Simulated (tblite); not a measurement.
Run report: C2H9NO3Si3, geometry relaxation

The run: geometry relaxation of C2H9NO3Si3. Method and program: GFN2-xTB geometry optimisation, gas phase (tblite 0.8.0).

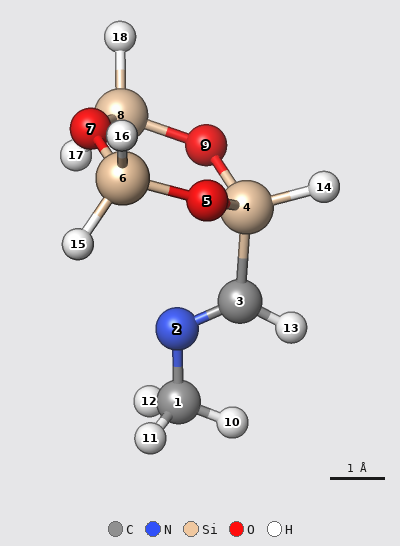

The structure as given in the input (ball-and-stick view, seen at an oblique angle; atoms are numbered from 1 in the order of the input). Bond lengths as drawn: C–H 1.09 Å, C–N 1.29 to 1.47 Å, C–Si 1.90 Å, H–Si 1.47 to 1.49 Å and O–Si 1.66 to 1.68 Å.

Input
```
{"job": {"xc": "GFN2-xTB", "basis": "xTB", "kind": "relax"}, "charge": 0, "multiplicity": 1}
C      3.161600     0.551000     0.002400
N      1.716200     0.290700    -0.108300
C      1.427200    -0.900600    -0.498900
Si    -0.404100    -1.377500    -0.690200
O     -1.223700    -0.401800    -1.756300
Si    -2.072800     1.010700    -1.487800
O     -2.558400     0.988600     0.102300
Si    -2.083500     0.040400     1.395500
O     -1.236800    -1.261200     0.766200
H      3.780800    -0.296300    -0.275300
H      3.408600     1.395600    -0.645800
H      3.394900     0.825500     1.035300
H      2.145500    -1.677400    -0.751800
H     -0.497200    -2.788300    -1.160800
H     -1.199900     2.191100    -1.728700
H     -3.254000     1.064800    -2.362100
H     -1.226400     0.814900     2.313700
H     -3.286700    -0.463900     2.112500
```

The first line tells a small driver script what to run in tblite; the rest is the geometry in Å.

Launch command:
```bash
OMP_NUM_THREADS=1 python <driver script> task.json out
```

What the program printed
```
step      E/eV     max force
  0    -801.80461    2.684
  1    -801.96575    1.711
  2    -802.05739    0.950
  3    -802.09910    0.499
  4    -802.13365    0.340
  5    -802.15099    0.355
  6    -802.18210    0.397
  7    -802.20504    0.355
  8    -802.22386    0.388
  9    -802.23450    0.250
 10    -802.24245    0.189
 11    -802.24826    0.182
 12    -802.25285    0.135
 13    -802.25539    0.109
 14    -802.25680    0.087
 15    -802.25809    0.076
 16    -802.25965    0.107
 17    -802.26130    0.110
 18    -802.26280    0.117
 19    -802.26411    0.116
 20    -802.26543    0.088
 21    -802.26685    0.113
 22    -802.26824    0.099
 23    -802.26951    0.092
 24    -802.27069    0.082
 25    -802.27179    0.082
 26    -802.27272    0.075
 27    -802.27338    0.056
 28    -802.27381    0.052
 29    -802.27415    0.058
 30    -802.27445    0.057
 31    -802.27466    0.035
 32    -802.27466    0.035
 33    -802.27473    0.026
 34    -802.27483    0.018
 35    -802.27486    0.018
 36    -802.27494    0.026
 37    -802.27498    0.029
 38    -802.27502    0.016
 39    -802.27507    0.018
 40    -802.27513    0.026
 41    -802.27521    0.032
 42    -802.27528    0.025
 43    -802.27534    0.018
 44    -802.27540    0.020
 45    -802.27549    0.025
 46    -802.27562    0.026
 47    -802.27575    0.026
 48    -802.27587    0.023
 49    -802.27599    0.026
 50    -802.27615    0.035
 51    -802.27637    0.040
 52    -802.27662    0.033
 53    -802.27682    0.037
 54    -802.27698    0.033
 55    -802.27714    0.034
 56    -802.27731    0.037
 57    -802.27746    0.031
 58    -802.27757    0.024
 59    -802.27767    0.024
 60    -802.27779    0.029
 61    -802.27793    0.034
 62    -802.27809    0.032
 63    -802.27822    0.032
 64    -802.27831    0.022
 65    -802.27838    0.019
 66    -802.27843    0.017
 67    -802.27847    0.015
 68    -802.27852    0.018
 69    -802.27857    0.018
 70    -802.27865    0.024
 71    -802.27877    0.028
 72    -802.27892    0.030
 73    -802.27910    0.038
 74    -802.27928    0.038
 75    -802.27948    0.035
 76    -802.27971    0.037
 77    -802.27996    0.038
 78    -802.28017    0.040
 79    -802.28032    0.038
 80    -802.28044    0.027
 81    -802.28057    0.024
 82    -802.28068    0.022
 83    -802.28075    0.021
 84    -802.28079    0.022
 85    -802.28084    0.022
 86    -802.28090    0.022
 87    -802.28097    0.013
 88    -802.28100    0.009
 89    -802.28101    0.010
 90    -802.28103    0.012
 91    -802.28106    0.015
 92    -802.28109    0.015
 93    -802.28112    0.012
 94    -802.28114    0.011
 95    -802.28117    0.015
 96    -802.28119    0.015
 97    -802.28121    0.011
 98    -802.28122    0.008
 99    -802.28123    0.010
100    -802.28125    0.015
101    -802.28126    0.016
102    -802.28128    0.011
103    -802.28129    0.011
104    -802.28129    0.007
105    -802.28130    0.004
```

Trajectory as extended XYZ (Å, eV, eV/Å), 12 frames, from step=0 to step=105
```
18
Properties=species:S:1:pos:R:3:forces:R:3 step=0 energy=-801.80461
C     3.1616    0.5510    0.0024   -0.8690   0.5050   0.1470
N     1.7162    0.2907   -0.1083    1.5550  -2.1060  -0.5930
C     1.4272   -0.9006   -0.4989   -1.1400   1.7810   0.4860
Si   -0.4041   -1.3775   -0.6902   -1.1360   0.1460   0.3750
O    -1.2237   -0.4018   -1.7563    0.0930   0.3250   0.6350
Si   -2.0728    1.0107   -1.4878    0.3160  -0.2620   0.5500
O    -2.5584    0.9886    0.1023    0.5860  -0.6020  -0.0440
Si   -2.0835    0.0404    1.3955    0.0480  -0.2320  -0.7110
O    -1.2368   -1.2612    0.7662    0.1490   0.8200  -0.5590
H     3.7808   -0.2963   -0.2753    0.0460  -0.2830  -0.1100
H     3.4086    1.3956   -0.6458   -0.0880   0.0020   0.1190
H     3.3949    0.8255    1.0353   -0.1450   0.0750  -0.1180
H     2.1455   -1.6774   -0.7518    0.4230   0.1170   0.0730
H    -0.4972   -2.7883   -1.1608   -0.1940   0.6270   0.1950
H    -1.1999    2.1911   -1.7287   -0.1750  -0.5100   0.2360
H    -3.2540    1.0648   -2.3621    0.2000  -0.3210   0.2990
H    -1.2264    0.8149    2.3137   -0.0840  -0.1420  -0.4190
H    -3.2867   -0.4639    2.1125    0.4150   0.0600  -0.5600
18
Properties=species:S:1:pos:R:3:forces:R:3 step=9 energy=-802.23450
C     3.1559    0.5344   -0.0035    0.1700   0.1070   0.0350
N     1.7644    0.2644   -0.1103   -0.0350  -0.1320  -0.0510
C     1.3745   -0.8674   -0.4914    0.0300  -0.1260  -0.0460
Si   -0.4419   -1.3171   -0.6612   -0.1250  -0.1710  -0.0590
O    -1.1837   -0.3577   -1.7428    0.0210   0.0760   0.0880
Si   -2.0430    0.9937   -1.4417   -0.0250   0.0600  -0.0400
O    -2.5380    0.9807    0.1074    0.0760  -0.0430  -0.0020
Si   -2.0602    0.0447    1.3491   -0.0190   0.0330   0.0820
O    -1.1992   -1.2136    0.7727    0.0070   0.1280  -0.0070
H     3.8170   -0.3086   -0.2825   -0.1990   0.1400   0.0590
H     3.3686    1.3962   -0.6325    0.1020   0.0700  -0.1010
H     3.3472    0.8372    1.0239    0.1160  -0.0170   0.1160
H     2.1053   -1.6570   -0.7454    0.0340   0.0260   0.0070
H    -0.6324   -2.6765   -1.1242   -0.1180  -0.1060  -0.0390
H    -1.1607    2.1291   -1.6393    0.0360   0.0570   0.0400
H    -3.2357    0.9148   -2.2629   -0.0510  -0.0840  -0.0050
H    -1.1845    0.8248    2.2081    0.0110   0.0420  -0.0210
H    -3.2623   -0.5157    1.9384   -0.0300  -0.0590  -0.0560
18
Properties=species:S:1:pos:R:3:forces:R:3 step=19 energy=-802.26411
C     3.1481    0.5468    0.0004    0.0110   0.0340   0.0110
N     1.7578    0.2416   -0.1185    0.0040  -0.0150  -0.0040
C     1.3888   -0.8984   -0.5031    0.0190  -0.0270  -0.0030
Si   -0.4419   -1.3447   -0.6694    0.0040   0.0470   0.0110
O    -1.1504   -0.3329   -1.7242    0.0150   0.0280  -0.0370
Si   -2.0364    1.0026   -1.4368   -0.0120   0.0220  -0.0090
O    -2.5256    0.9989    0.1132    0.0290  -0.0340  -0.0090
Si   -2.0550    0.0550    1.3497   -0.0020   0.0180   0.0370
O    -1.1670   -1.1831    0.7750    0.0090   0.0030   0.0470
H     3.8024   -0.2913   -0.2747    0.0390  -0.0300  -0.0100
H     3.3742    1.4078   -0.6274   -0.0490   0.0230  -0.1020
H     3.3558    0.8496    1.0259   -0.0540  -0.0420   0.0940
H     2.1377   -1.6714   -0.7511    0.0100  -0.0320  -0.0140
H    -0.7361   -2.6919   -1.1303   -0.0030   0.0160   0.0060
H    -1.1666    2.1539   -1.6151   -0.0300   0.0100  -0.0240
H    -3.2388    0.8556   -2.2412    0.0240  -0.0050  -0.0010
H    -1.1909    0.8557    2.2033   -0.0380  -0.0140   0.0150
H    -3.2650   -0.5472    1.8862    0.0250  -0.0020  -0.0070
18
Properties=species:S:1:pos:R:3:forces:R:3 step=28 energy=-802.27381
C     3.1373    0.5445   -0.0007    0.0080   0.0050   0.0040
N     1.7583    0.2030   -0.1298    0.0100  -0.0010  -0.0030
C     1.4104   -0.9418   -0.5168   -0.0090  -0.0040  -0.0020
Si   -0.4306   -1.3385   -0.6672   -0.0200   0.0080   0.0050
O    -1.1039   -0.2998   -1.7197    0.0120   0.0200  -0.0210
Si   -2.0282    1.0103   -1.4405   -0.0120   0.0090   0.0090
O    -2.5022    0.9976    0.1133   -0.0220   0.0210   0.0080
Si   -2.0470    0.0586    1.3585   -0.0110   0.0130   0.0010
O    -1.1225   -1.1550    0.7916    0.0090   0.0050   0.0320
H     3.8210   -0.2728   -0.2680    0.0180  -0.0460  -0.0160
H     3.3351    1.4060   -0.6387    0.0020   0.0360   0.0080
H     3.3166    0.8435    1.0321    0.0060   0.0360   0.0190
H     2.1665   -1.7066   -0.7648   -0.0180  -0.0350  -0.0130
H    -0.7955   -2.6692   -1.1223    0.0170  -0.0270  -0.0100
H    -1.2083    2.1950   -1.6345   -0.0040  -0.0100  -0.0140
H    -3.2276    0.8258   -2.2421    0.0090  -0.0080   0.0040
H    -1.2323    0.8755    2.2436   -0.0100  -0.0200   0.0000
H    -3.2559   -0.5697    1.8681    0.0150  -0.0020  -0.0090
18
Properties=species:S:1:pos:R:3:forces:R:3 step=38 energy=-802.27502
C     3.1406    0.5441   -0.0007    0.0040  -0.0090  -0.0020
N     1.7626    0.1974   -0.1315    0.0090   0.0020   0.0000
C     1.4117   -0.9465   -0.5184   -0.0050  -0.0050  -0.0020
Si   -0.4305   -1.3362   -0.6662   -0.0140   0.0060   0.0030
O    -1.0983   -0.2923   -1.7171   -0.0010   0.0060  -0.0060
Si   -2.0304    1.0125   -1.4383   -0.0040   0.0020  -0.0010
O    -2.5067    1.0036    0.1153    0.0040   0.0000   0.0010
Si   -2.0493    0.0617    1.3579   -0.0050  -0.0010   0.0020
O    -1.1171   -1.1476    0.7946   -0.0020   0.0020   0.0070
H     3.8262   -0.2732   -0.2681    0.0090   0.0030   0.0010
H     3.3341    1.4089   -0.6373    0.0040  -0.0070   0.0110
H     3.3163    0.8473    1.0327    0.0050   0.0020  -0.0120
H     2.1594   -1.7190   -0.7695    0.0100   0.0030   0.0010
H    -0.7936   -2.6686   -1.1223    0.0080   0.0020   0.0010
H    -1.2139    2.1974   -1.6415   -0.0030   0.0030  -0.0030
H    -3.2267    0.8186   -2.2409   -0.0090  -0.0060  -0.0010
H    -1.2385    0.8730    2.2503   -0.0030   0.0010   0.0040
H    -3.2547   -0.5748    1.8628   -0.0080  -0.0050  -0.0040
18
Properties=species:S:1:pos:R:3:forces:R:3 step=47 energy=-802.27575
C     3.1555    0.5378   -0.0026    0.0040   0.0020   0.0020
N     1.7764    0.1956   -0.1306    0.0130   0.0050  -0.0020
C     1.4172   -0.9453   -0.5179   -0.0160  -0.0080  -0.0010
Si   -0.4279   -1.3258   -0.6625   -0.0180  -0.0080   0.0040
O    -1.1017   -0.2846   -1.7126    0.0190  -0.0070  -0.0120
Si   -2.0424    1.0152   -1.4392    0.0120  -0.0180   0.0150
O    -2.5068    1.0128    0.1181   -0.0140   0.0040   0.0110
Si   -2.0618    0.0635    1.3599    0.0090  -0.0110  -0.0130
O    -1.1204   -1.1392    0.7960    0.0130  -0.0010   0.0040
H     3.8436   -0.2780   -0.2696   -0.0210   0.0000  -0.0020
H     3.3473    1.4030   -0.6391    0.0140  -0.0040   0.0040
H     3.3312    0.8425    1.0301    0.0140   0.0020  -0.0020
H     2.1588   -1.7233   -0.7719    0.0040   0.0120   0.0030
H    -0.7789   -2.6616   -1.1200   -0.0070   0.0110   0.0040
H    -1.2312    2.2014   -1.6526   -0.0090   0.0120  -0.0050
H    -3.2410    0.8047   -2.2344   -0.0070   0.0010  -0.0010
H    -1.2570    0.8710    2.2621   -0.0190  -0.0040  -0.0010
H    -3.2697   -0.5833    1.8489    0.0100   0.0110  -0.0070
18
Properties=species:S:1:pos:R:3:forces:R:3 step=57 energy=-802.27746
C     3.1946    0.5218   -0.0077    0.0070   0.0030   0.0030
N     1.8080    0.2037   -0.1248    0.0180   0.0040  -0.0070
C     1.4294   -0.9310   -0.5128   -0.0020   0.0040   0.0040
Si   -0.4174   -1.3039   -0.6542   -0.0140   0.0050   0.0100
O    -1.0917   -0.2637   -1.7052    0.0090   0.0000  -0.0150
Si   -2.0663    1.0125   -1.4405    0.0000  -0.0020   0.0110
O    -2.5111    1.0240    0.1215   -0.0140   0.0060   0.0160
Si   -2.0869    0.0607    1.3588   -0.0020  -0.0010   0.0070
O    -1.1101   -1.1180    0.8044   -0.0020   0.0080   0.0100
H     3.8642   -0.3077   -0.2801   -0.0180   0.0080   0.0010
H     3.4002    1.3836   -0.6448   -0.0060  -0.0150  -0.0090
H     3.3870    0.8258    1.0223   -0.0030  -0.0150   0.0030
H     2.1604   -1.7171   -0.7729    0.0040   0.0060   0.0000
H    -0.7674   -2.6405   -1.1119   -0.0050   0.0110   0.0030
H    -1.2967    2.2196   -1.6828    0.0140   0.0150  -0.0020
H    -3.2745    0.7676   -2.2108   -0.0050  -0.0180  -0.0250
H    -1.3261    0.8677    2.2979    0.0000  -0.0050  -0.0090
H    -3.3044   -0.5991    1.8055    0.0180  -0.0140  -0.0020
18
Properties=species:S:1:pos:R:3:forces:R:3 step=66 energy=-802.27843
C     3.2165    0.5107   -0.0116    0.0050  -0.0020   0.0000
N     1.8250    0.2128   -0.1219    0.0110  -0.0030  -0.0030
C     1.4345   -0.9183   -0.5087    0.0070   0.0020   0.0010
Si   -0.4130   -1.2840   -0.6467    0.0030  -0.0020   0.0040
O    -1.0829   -0.2440   -1.6995    0.0070   0.0000  -0.0050
Si   -2.0819    1.0139   -1.4401   -0.0020  -0.0020   0.0040
O    -2.5231    1.0303    0.1237   -0.0050  -0.0090   0.0060
Si   -2.1037    0.0620    1.3595   -0.0020  -0.0020   0.0070
O    -1.1015   -1.0981    0.8129   -0.0010   0.0060   0.0030
H     3.8698   -0.3300   -0.2881   -0.0020   0.0010  -0.0010
H     3.4320    1.3673   -0.6521   -0.0020  -0.0010   0.0090
H     3.4194    0.8082    1.0183   -0.0020   0.0050  -0.0060
H     2.1607   -1.7078   -0.7716   -0.0050  -0.0110  -0.0030
H    -0.7693   -2.6190   -1.1030   -0.0010  -0.0060  -0.0030
H    -1.3323    2.2309   -1.6964    0.0000   0.0120   0.0090
H    -3.2821    0.7315   -2.2113   -0.0080   0.0010  -0.0120
H    -1.3631    0.8670    2.3160   -0.0100   0.0060  -0.0130
H    -3.3137   -0.6270    1.7824    0.0080   0.0030   0.0030
18
Properties=species:S:1:pos:R:3:forces:R:3 step=76 energy=-802.27971
C     3.2456    0.4963   -0.0172   -0.0080  -0.0150  -0.0050
N     1.8512    0.2103   -0.1255   -0.0080   0.0050   0.0050
C     1.4446   -0.9165   -0.5084    0.0270   0.0180   0.0020
Si   -0.4063   -1.2616   -0.6390    0.0250   0.0070   0.0130
O    -1.0642   -0.2133   -1.6907   -0.0060  -0.0050  -0.0060
Si   -2.1025    1.0142   -1.4414   -0.0040   0.0020   0.0120
O    -2.5651    1.0101    0.1162   -0.0220  -0.0220   0.0100
Si   -2.1242    0.0616    1.3601   -0.0070   0.0040   0.0160
O    -1.0830   -1.0696    0.8254   -0.0200   0.0190   0.0010
H     3.8885   -0.3507   -0.2973    0.0180   0.0030   0.0010
H     3.4683    1.3534   -0.6551   -0.0100  -0.0180   0.0060
H     3.4536    0.7906    1.0130   -0.0090  -0.0110  -0.0170
H     2.1553   -1.7189   -0.7742    0.0200   0.0060   0.0050
H    -0.7730   -2.5950   -1.0928   -0.0070  -0.0060  -0.0060
H    -1.3855    2.2559   -1.6710    0.0040   0.0050  -0.0090
H    -3.2808    0.7018   -2.2353   -0.0050   0.0080   0.0010
H    -1.4173    0.9027    2.3129   -0.0150  -0.0250  -0.0230
H    -3.3141   -0.6648    1.7822    0.0250   0.0240  -0.0070
18
Properties=species:S:1:pos:R:3:forces:R:3 step=85 energy=-802.28084
C     3.2862    0.4740   -0.0252   -0.0130   0.0010  -0.0010
N     1.8876    0.2102   -0.1264   -0.0190   0.0080   0.0090
C     1.4629   -0.9105   -0.5061    0.0120   0.0080   0.0000
Si   -0.3933   -1.2304   -0.6274    0.0150   0.0060   0.0040
O    -1.0475   -0.1765   -1.6762    0.0000   0.0040  -0.0060
Si   -2.1312    1.0138   -1.4399   -0.0080   0.0000  -0.0040
O    -2.6253    0.9850    0.1076   -0.0020  -0.0050   0.0030
Si   -2.1548    0.0619    1.3590   -0.0060  -0.0020   0.0110
O    -1.0656   -1.0289    0.8377   -0.0050   0.0030   0.0060
H     3.9180   -0.3801   -0.3099    0.0010   0.0020   0.0020
H     3.5145    1.3294   -0.6625    0.0130  -0.0020   0.0010
H     3.5002    0.7633    1.0048    0.0130  -0.0020  -0.0060
H     2.1641   -1.7206   -0.7734   -0.0060  -0.0120  -0.0020
H    -0.7744   -2.5610   -1.0806    0.0000  -0.0050  -0.0030
H    -1.4534    2.2800   -1.6569    0.0090  -0.0040  -0.0010
H    -3.2875    0.6689   -2.2519   -0.0100   0.0040  -0.0070
H    -1.4877    0.9296    2.3148    0.0030  -0.0090  -0.0100
H    -3.3215   -0.7017    1.7743    0.0000   0.0030   0.0030
18
Properties=species:S:1:pos:R:3:forces:R:3 step=95 energy=-802.28117
C     3.3012    0.4680   -0.0270   -0.0020  -0.0040  -0.0030
N     1.9000    0.2150   -0.1233   -0.0090   0.0080   0.0070
C     1.4666   -0.9026   -0.5024    0.0030   0.0040  -0.0010
Si   -0.3903   -1.2176   -0.6230    0.0070  -0.0010  -0.0010
O    -1.0447   -0.1651   -1.6732   -0.0030  -0.0050  -0.0020
Si   -2.1437    1.0121   -1.4413   -0.0020   0.0000  -0.0020
O    -2.6481    0.9704    0.1027   -0.0030   0.0080   0.0010
Si   -2.1663    0.0599    1.3591   -0.0030  -0.0010   0.0000
O    -1.0630   -1.0182    0.8421   -0.0010  -0.0050   0.0000
H     3.9243   -0.3910   -0.3142    0.0080  -0.0120  -0.0030
H     3.5362    1.3207   -0.6653    0.0010   0.0030  -0.0010
H     3.5246    0.7548    1.0016   -0.0030   0.0010   0.0000
H     2.1601   -1.7189   -0.7720    0.0030   0.0010   0.0010
H    -0.7712   -2.5484   -1.0772    0.0030  -0.0050  -0.0020
H    -1.4698    2.2815   -1.6518    0.0000   0.0030   0.0030
H    -3.2938    0.6634   -2.2610    0.0020   0.0010  -0.0010
H    -1.5050    0.9350    2.3113    0.0010   0.0040  -0.0010
H    -3.3258   -0.7126    1.7769   -0.0020  -0.0020   0.0040
18
Properties=species:S:1:pos:R:3:forces:R:3 step=105 energy=-802.28130
C     3.3010    0.4683   -0.0267    0.0000   0.0000   0.0000
N     1.8990    0.2185   -0.1209   -0.0030   0.0010   0.0010
C     1.4649   -0.8987   -0.5007    0.0000   0.0000  -0.0020
Si   -0.3911   -1.2196   -0.6238    0.0000   0.0000   0.0000
O    -1.0506   -0.1711   -1.6749    0.0010   0.0020   0.0010
Si   -2.1437    1.0115   -1.4413   -0.0010   0.0000   0.0010
O    -2.6514    0.9681    0.1017   -0.0010  -0.0010  -0.0010
Si   -2.1667    0.0592    1.3585    0.0000   0.0010   0.0000
O    -1.0689   -1.0240    0.8396    0.0000   0.0000   0.0000
H     3.9223   -0.3925   -0.3143    0.0000  -0.0040   0.0000
H     3.5374    1.3202   -0.6656    0.0000   0.0020  -0.0020
H     3.5263    0.7554    1.0013   -0.0010   0.0000   0.0020
H     2.1596   -1.7140   -0.7705    0.0000  -0.0020  -0.0010
H    -0.7649   -2.5521   -1.0793    0.0040  -0.0010   0.0000
H    -1.4647    2.2795   -1.6456    0.0000  -0.0010   0.0010
H    -3.2930    0.6703   -2.2650    0.0010   0.0000   0.0010
H    -1.4991    0.9372    2.3039    0.0000   0.0000   0.0010
H    -3.3252   -0.7100    1.7855    0.0010   0.0010  -0.0010
```

Summary

| quantity | value |
| --- | --- |
| outcome | converged |
| total energy | −802.2813 eV |
| hardware | 1 CPU thread, shared host |
| wall time | 1 s |
| peak memory | 0.18 GiB |

Hardware used: one thread of Arm Neoverse V1. The machine was shared with other jobs.
